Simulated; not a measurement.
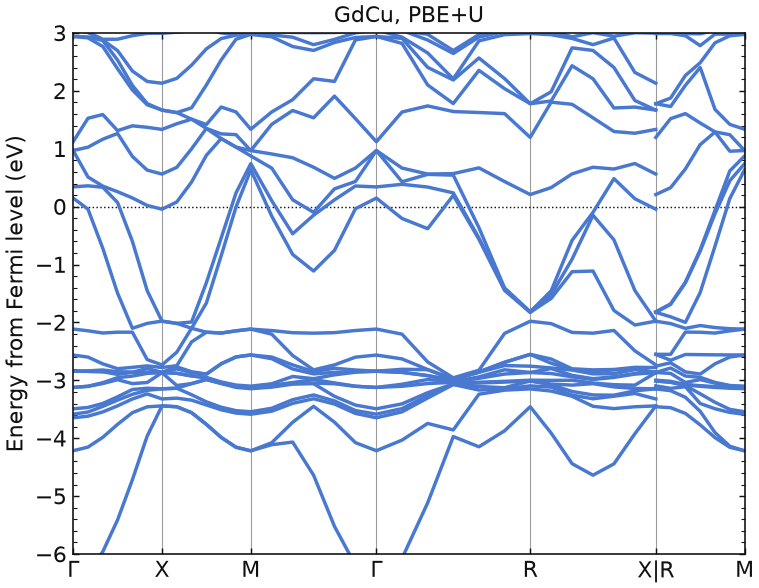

Band structure. Energies are counted from the Fermi level. The path has few k points, so lines between them are rough.

### What lattice type does the k path imply?

A simple cubic lattice: the path Γ–X–M–Γ–R–X|R–M runs through the special points of its Brillouin zone.

System: GdCu, space group Pm-3m (No. 221), 4 atoms in the cell, CsCl type.

Level of theory: DFT PBE+U, scalar-relativistic, plane waves, PAW, Ueff = 6 eV on Gd f, spin-polarised, 8×8×8 k mesh, 420 eV cutoff, Gaussian smearing of 0.05 eV.

### Does this material conduct, going by its bands?

A metal: bands cross the Fermi level along this path.

### The run is spin-polarised and the atoms carry moments, yet one set of bands shows. Why?

The order is antiferromagnetic: the moments cancel, and along this path the two spins have the same bands.

### Which levels at M lie nearest to the Fermi level?

At M the nearest levels lie 2.12 eV below and 0.64 eV above the Fermi level.

Spin-orbit coupling is left out, which matters for Gd.

Time and hardware: the PBE+U single point behind this (4 atoms in its input) took 3.5 min of wall time on 4 threads of Intel Xeon 6975P-C (Granite Rapids), with a peak memory of 2.7 GiB. The host was shared with other jobs. The program was a development build.
